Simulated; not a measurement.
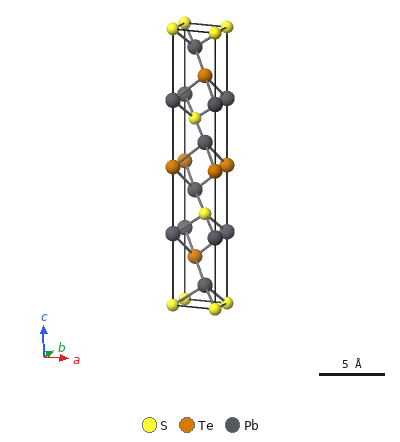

**Figure 1.** The structure as given in the input (ball-and-stick view of the cell 3 times as large as that of the calculation, set on its symmetry axes, seen slightly off an axis). An atom can appear more than once, as a periodic image. Near neighbours in the periodic cell (some may lie outside the picture): S has 6 Pb at 3.02 Å; Te has 6 Pb at 3.23 Å; Pb has 3 S at 3.02 Å and 3 Te at 3.23 Å.

**Wannier-function calculation of Pb2TeS**

Pb2TeS (R-3m, 4 atoms in the cell), computed with DFT, PBE, plane waves, PAW, no spin polarisation.

The structure was built on a prototype by a generator; it need not be a known phase. The geometry comes from this level: r2SCAN.

Input:
```yaml
crystal:
  lattice:
    - [2.2112071134, 1.2766410221, 7.2054044827]
    - [-2.2112071134, 1.2766410221, 7.2054044827]
    - [0.0, -2.5532820443, 7.2054044827]
  atoms:
    - { symbol: S, position: [1.0, 0.0, 0.0] }
    - { symbol: Te, position: [0.5, 0.5, 0.5] }
    - { symbol: Pb, position: [0.2584944249, 0.2584944249, 0.2584944249] }
    - { symbol: Pb, position: [0.7415055751, 0.7415055751, 0.7415055751] }
kpoints:
  mp_grid: { grid: [6, 6, 6] }
  band_path:
    path:
      - [[0.0, 0.0, 0.0], [0.5, 0.5, 0.5], [0.8124052430088, 0.1875947569912, 0.5]]
      - [[0.5, -0.1875947569912, 0.1875947569912], [0.5, -5.815429332619e-17, 5.899053797047e-17], [0.0, 0.0, 0.0], [0.3437973784956, -0.3437973784956, 7.874236268755e-18]]
      - [[0.6562026215044, -9.071264208078e-17, 0.3437973784956], [0.5, -1.57155018463e-16, 0.5], [0.0, 0.0, 0.0]]
    npoints: 10
hamiltonian:
  xc: pbe
scf:
  occupations: { method: fixed }
  n_extra_bands: 6
output:
  forces: false
  stress: false
  eigenvalues: true
  wannier:
    kmesh: [4, 4, 4]
    projections: [{ species: S, l: s, shell: 3 }, { species: S, l: p, shell: 3 }]
    minimise: true
    write_hr: true
    conv_tol: 1.0e-08
    max_iter: 1000
```

File wannier.win:
```
! dft wannier90 interface
! projections by site (counted from 0) and shell: 0 3S, 0 3P
! states of the run's bands (counted from 1): 16-16, combinations of 20-25
! their least projectability: 0.5476
num_bands = 4
num_wann  = 4
num_iter  = 2000
conv_tol = 1e-8
conv_window = 5
guiding_centres = true
write_hr = true

begin unit_cell_cart
Ang
       2.2112071133807985       1.2766410221277524        7.205404482702953
      -2.2112071133807985       1.2766410221277524        7.205404482702953
                      0.0      -2.5532820443055053        7.205404482694094
end unit_cell_cart

begin atoms_frac
S                        1.0                      0.0                      0.0
Te                       0.5                      0.5                      0.5
Pb              0.2584944249             0.2584944249             0.2584944249
Pb              0.7415055751             0.7415055751             0.7415055751
end atoms_frac

mp_grid = 4 4 4
```

Machine: 4 threads of Arm Neoverse V2, 24 GiB of memory available, shared host.

Launch command:
```bash
dft run input.yaml --threads 4 --pin off --max-ram 3686MiB --backend cpu --events-out ev --progress --plain --runs-dir out
```

Output:
```
basis.fft_grid_basis auto: the FFT boxes are laid along the combinations [[1, 0, -1], [0, 1, -1], [0, 0, 1]] of the cell's own vectors, 4.422, 4.422 and 7.644 Å long. The dense box has 30×30×54 points. Along the cell's own vectors, as sized, it would have 54×54×54, 3.24 times as many. Of the 12 symmetry operations that the crystal satisfies within crystal.symmetry.tolerance (time reversal apart; of a slab, those that keep its plane) the dense box along the cell's own vectors carries 12, and the one as laid loses 8 of those. basis.fft_grid_basis: typed keeps the cell's own vectors: state it where this run's energies or levels are differenced outside the engine with another run's, or held beside a run that keeps those vectors.
scf.n_extra_bands = 6 over 25 filled bands (N_el = 50.0): the run solves 31 bands
Engine: dft, aarch64-unknown-linux-gnu
Pseudopotentials: kind: paw
Pseudopotential: S, paw, valence charge 6, recommended cutoff 420 eV (normal), S.paw
Pseudopotential: Te, paw, valence charge 16, recommended cutoff 420 eV (normal), Te.paw
Pseudopotential: Pb, paw, valence charge 14, recommended cutoff 420 eV (normal), Pb.paw
Functional definition: PBE
  parameter kappa = 0.804
  parameter beta = 0.06672455060314922
  exchange = pbe_x(kappa = kappa, mu = beta*pi^2/3)
  correlation = pbe_c(beta = beta)
Crystal: 4 atoms, lattice volume = 122.042 Å³
Basis set: ecut = 420 eV, 2437 PW (Γ), FFT grids on a1−a3, a2−a3, a3
Bands: 31, of which v1, the nominal top of the filled ones, is band 25 counted from 1 (24 counted from 0)
Symmetry: 12 space group operations
Space group: R-3m (ITA 166), of the structure as read, at distance tolerance 5.0e-5 Å
k-points: 32 of 216
Non-local potential: S, projectors of the file, l = 0: 2, l = 1: 2, l = 2: 2
Non-local potential: Te, projectors of the file, l = 0: 2, l = 1: 2, l = 2: 2, l = 3: 2
Non-local potential: Pb, projectors of the file, l = 0: 2, l = 1: 2, l = 2: 2, l = 3: 2
PAW form: soft (Blöchl's): semilocal exchange-correlation on the pseudo side does not see the compensation charge
PAW one-centre angular grid: S, 110 points (default); XC on 64 Gauss nodes
PAW one-centre angular grid: Te, 590 points (default); XC on 64 Gauss nodes
PAW one-centre angular grid: Pb, 590 points (default); XC on 64 Gauss nodes
Initial density: superposition of atomic densities (neutral atoms: chi_scale 0, normalization atom), corrected by the library's trained network
Initial wavefunctions: pseudopotential atomic-orbital guess
Functional: x = pbe(κ = 0.804, μ = 0.2195149727645171), c = pbe(β = 0.06672455060314922)
SCF iter   1: F=—  HF=-31696.668752 eV  |F-HF|=—  |Δ(HF+E_count)|=         —  Δρ=1.06e-3  dr2=3.53e-3  ethr=1.77e-3  ⟨swp⟩=5.0  Hψ=3596  notcnv=0  defer=107
preconditioner: auto → Resta (q_TF=auto, 2.351 Å⁻¹)  ε∞=3.2  [insulator: Δε(μ)=0.603 eV  Ē_g=14.228 eV  n_scr=28 (ndim 8)  ℏωp=21.3 eV  f_vac=0.006  ε∞_Penn≈3.2]
SCF iter   2: F=—  HF=-31696.665408 eV  |F-HF|=—  |Δ(HF+E_count)|=   3.34e-3  Δρ=4.55e-4  dr2=1.83e-4  ethr=7.06e-6  ⟨swp⟩=3.0  Hψ=2024  notcnv=0  defer=125
SCF iter   3: F=—  HF=-31696.665478 eV  |F-HF|=—  |Δ(HF+E_count)|=   7.06e-5  Δρ=2.36e-4  dr2=4.99e-5  ethr=3.66e-7  ⟨swp⟩=3.0  Hψ=1769  notcnv=0  defer=125
SCF iter   4: F=—  HF=-31696.665527 eV  |F-HF|=—  |Δ(HF+E_count)|=   4.83e-5  Δρ=8.08e-5  dr2=6.75e-6  ethr=9.98e-8  ⟨swp⟩=2.0  Hψ=1244  notcnv=0  defer=96
SCF iter   5: F=—  HF=-31696.665534 eV  |F-HF|=—  |Δ(HF+E_count)|=   6.95e-6  Δρ=2.07e-5  dr2=6.72e-7  ethr=1.35e-8  ⟨swp⟩=2.0  Hψ=1264  notcnv=0  defer=100
SCF iter   6: F=-31696.665534 eV  HF=-31696.665534 eV  |F-HF|=3.19e-8  |Δ(HF+E_count)|=   7.34e-7  Δρ=4.21e-6  dr2=3.45e-8  ethr=2.00e-10  ⟨swp⟩=9.6  Hψ=4868  notcnv=0
SCF 1 converged in 6 iterations: F = -31696.665534 eV  dr2 = 3.45e-8
  greatest PAW one-centre occupation: 0.998 electrons in one spin orbital (limit 2), on the Te atom at site 1 (counted from 0), in its partial waves of l = 2
```

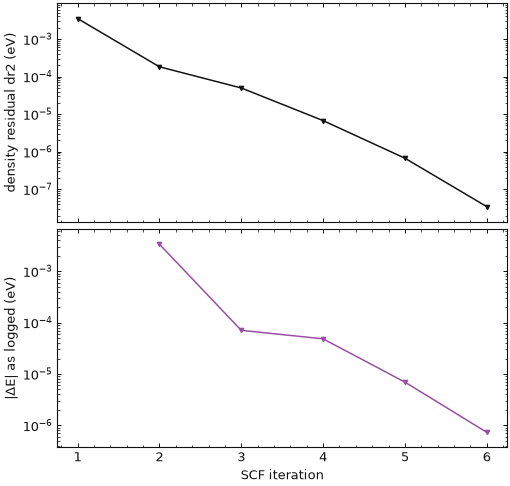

**Figure 2.** Convergence of the self-consistent field: density residual dr2 and size of the energy change against the SCF iteration. The residual falls at every step.

```
NSCF: frozen V_eff on 73 k-points
NSCF: frozen V_eff on 16 k-points
the Wannier pass solved 16 of the 64 points of its mesh, and has the states at the others by symmetry: states obtained by the crystal's operations at points that were solved too leave a residual of 2.32e-13 eV (read by the count's bands and the next), within 8.33e-6 eV
SCF converged after 6 iterations
Free energy (F): -31696.665534 eV
Harris-Foulkes:  -31696.665534 eV  (|F-HF|=3.19e-8)
Internal energy: -31696.665534 eV  (E = F + TS)
E sigma→0 (E₀):  -31696.665534 eV
Fermi energy:    8.220714 eV
--- Per-component energies (eV) ---
  E_band       = -385.053474
  E_kinetic    = 860.320936
  E_local      = -3721.712912  (includes V_loc(G=0)·N_el)
  E_nonlocal   = 418.365994
  E_hartree    = 1781.195574
  E_xc         = -663.383714
  E_vxc        = -456.654828  (∫ρ·V_xc dr)
  E_paw        = -26069.945576  (= ΣΔE_a)
  E_vpaw       = -1047.760675  (= ΣTr[D̂ρ^β])
  E_aug_tail   = -0.000074  (compensation charges beyond the density's cutoff)
  E_ewald      = -4301.505761
  E_smearing   = -0.000000  (= −TS)
  E_closure    = -0.000000  (closes the sum)
  Σ components = -31696.665534   (vs F -31696.665534, Δ=0.00e0)
--- Band table (eV; the first three rows and the last of 32) ---
  k-point 0: bands = ["-27.8447", "-27.8423", "-27.8423", "-27.8207", "-27.8207", "-8.5117", "-8.5117", "-8.4995", "-8.4995", "-8.4951", "-8.4939", "-8.4880", "-8.4880", "-8.4637", "-8.4637", "-4.5519", "-2.8113", "-0.2567", "2.3123", "6.2301", "6.2301", "6.6382", "7.5300", "7.5300", "8.2207", "8.9290", "9.8682", "9.8682", "12.8084", "12.8084", "12.8683"]
  k-point 1: bands = ["-27.8446", "-27.8423", "-27.8423", "-27.8207", "-27.8205", "-8.5240", "-8.5059", "-8.5030", "-8.4976", "-8.4946", "-8.4890", "-8.4883", "-8.4830", "-8.4692", "-8.4637", "-4.3714", "-2.6782", "-0.0680", "1.7624", "5.5213", "6.0238", "6.4894", "7.1579", "7.2629", "7.3492", "9.9539", "10.4773", "10.9516", "11.8924", "12.3560", "12.4573"]
  k-point 2: bands = ["-27.8443", "-27.8425", "-27.8423", "-27.8207", "-27.8199", "-8.5479", "-8.5144", "-8.5037", "-8.5026", "-8.4882", "-8.4859", "-8.4794", "-8.4713", "-8.4704", "-8.4618", "-3.9291", "-2.3650", "0.1873", "0.8672", "4.3172", "5.6647", "6.1696", "6.5237", "6.6540", "7.0424", "10.1827", "11.1218", "11.3612", "11.8483", "12.1201", "13.4572"]
  k-point 31: bands = ["-27.8447", "-27.8423", "-27.8423", "-27.8207", "-27.8207", "-8.5054", "-8.5054", "-8.4977", "-8.4949", "-8.4949", "-8.4936", "-8.4936", "-8.4909", "-8.4689", "-8.4689", "-4.4021", "-3.2323", "0.7688", "1.4210", "6.2344", "6.2344", "7.2268", "7.3579", "7.4143", "7.4143", "10.4825", "10.8056", "10.8858", "10.8858", "11.2754", "11.2754"]
Wannier search: line search 1 of at most 1000: gauge-dependent spread (as the search counts it) 1.7522889 Å², largest recent change 6.7e-2 Å² and fall left 1.3e-3 Å² against conv_tol 1.0e-8 Å², 0 stops escaped
```

File wannier.spreads.toml:
```
omega_i_ang2 = 17.207112317479314
omega_d_ang2 = 0.03808473522766043
omega_od_ang2 = 1.208931437955844
omega_total_ang2 = 18.454128490662818
least_projectability = 0.5476216714250938
b_vectors_match_mmn = true
n_iter = 34
converged = true
rejected_fitted_steps = 1

[[wannier]]
r = [2.2112071772898094, 1.276641707258003, 7.67813158945624]
spread = 3.7555322235757274

[[wannier]]
r = [1.8760358471915053, 1.083130044320254, 7.037380049809974]
spread = 4.899530678968084

[[wannier]]
r = [2.546378128771811, 1.0831298272055836, 7.037380108711173]
spread = 4.899531257152574

[[wannier]]
r = [2.2112073004872785, 1.663662525136886, 7.037380176406712]
spread = 4.899534330966411

[[curvature_check]]
after_line_search = 12
omega_tilde_before_ang2 = 1.694984759379646
krylov_steps = 30
lowest_ritz_value_ang2 = -1.2339204393281618
residual_ang2 = 1.0176895980860586e-17
settled = true
first_negative_step = 3
curvature_along_ang2 = -0.8476207362519192
angle_rad = 1.1520300232997833
omega_tilde_after_ang2 = 1.2985930494719609
outcome = "escaped"

[[curvature_check]]
after_line_search = 34
omega_tilde_before_ang2 = 1.2470161731835043
krylov_steps = 30
lowest_ritz_value_ang2 = 0.17355386564620384
residual_ang2 = 6.036375431429793e-10
settled = true
outcome = "no-negative-curvature"
```

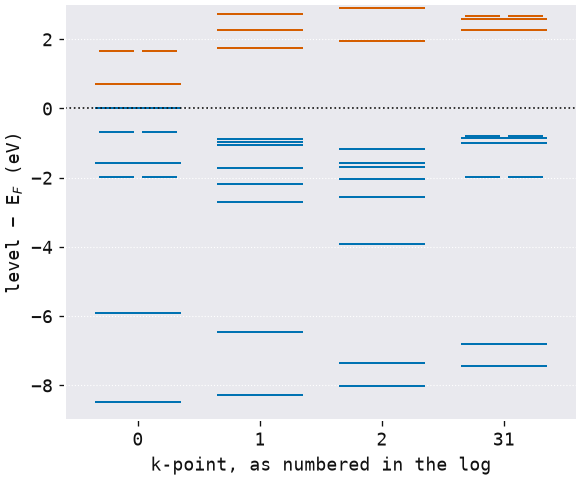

**Figure 3.** Kohn–Sham levels near the Fermi level (dotted) at the few k-points that the log prints; levels within 0.02 eV of each other stand side by side. Among these points the highest filled and lowest empty levels are 0.71 eV apart; the gap on the full mesh, 0.61 eV, has an edge at a point that isn't printed.

Key numbers:

```csv
quantity,value
outcome,converged
space group (tolerance 0.01 Å),R-3m (166)
electrons treated,50
free energy,−31696.6655 eV
total spread of the Wannier functions,18.454 Å²
Fermi energy,8.221 eV
gap on the k-point mesh,0.61 eV
wall time,3.9 s (CPU time 15 s)
peak memory,0.46 GiB
```

Notes:

Settings chosen away from the usual ones: mesh. Spin–orbit coupling is left out, which matters for Pb.
